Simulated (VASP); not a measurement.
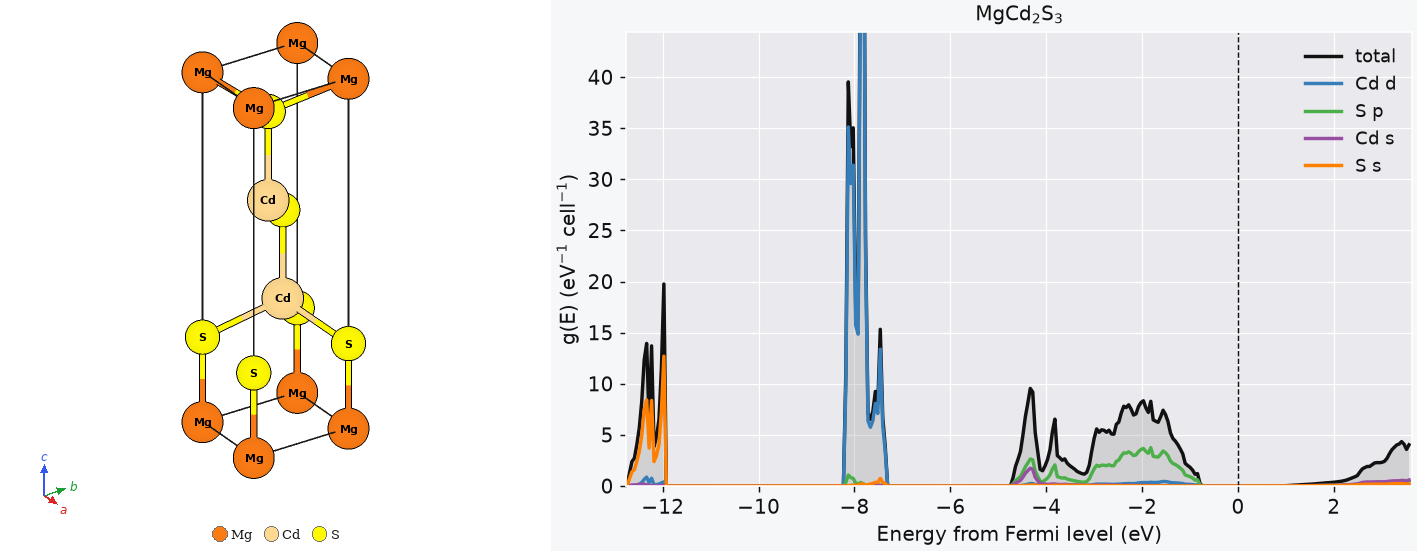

Density of states, beside the structure. Energies are counted from the Fermi level. The partial curves are projected inside the PAW spheres; the rest of the total lies in parts that aren't drawn and between the spheres.

System: MgCd₂S₃, space group P3m1, 6 atoms in the cell.

```cif
data_structure
_symmetry_space_group_name_H-M 'P3m1'
_symmetry_Int_Tables_number 156
_cell_length_a 4.1436
_cell_length_b 4.1436
_cell_length_c 10.1287
_cell_angle_alpha 90.000
_cell_angle_beta 90.000
_cell_angle_gamma 120.000
_cell_volume 150.61
loop_
_atom_site_label
_atom_site_type_symbol
_atom_site_symmetry_multiplicity
_atom_site_Wyckoff_symbol
_atom_site_fract_x
_atom_site_fract_y
_atom_site_fract_z
_atom_site_occupancy
Mg1 Mg 1 a 0.00000 0.00000 0.99779 1
Cd1 Cd 1 b 0.33333 0.66667 0.32977 1
Cd2 Cd 1 c 0.66667 0.33333 0.67227 1
S1 S 1 a 0.00000 0.00000 0.24088 1
S2 S 1 c 0.66667 0.33333 0.92609 1
S3 S 1 b 0.33333 0.66667 0.58306 1
```

Computed with VASP 6.6.1: PBE, VASP PAW PBE potentials, release 64 (Mg, Cd, S), no spin polarisation, no spin-orbit coupling, 8×8×4 k mesh in the self-consistent step, 520 eV cutoff, Gaussian smearing of 0.03 eV.

Metal or insulator, going by the density of states?

Answer. There is a gap; over the k points computed it is 1.52 eV.

Which states form the top of the valence band?

Answer. By projected weight, the top eV of the valence band is S p (80 %).

The density of states was taken on a 12×12×6 mesh with the tetrahedron method. LDA, GGA and most meta-GGA functionals understate gaps. The cell was built by a generator and needn't be a form met in nature.

The VASP run behind this (6 atoms in its input) took 1.7 min on 4 MPI ranks of Intel Xeon Platinum 8488C (Sapphire Rapids). Command: `mpirun -np 4 vasp_std > vasp.out`. The host was shared with other jobs.
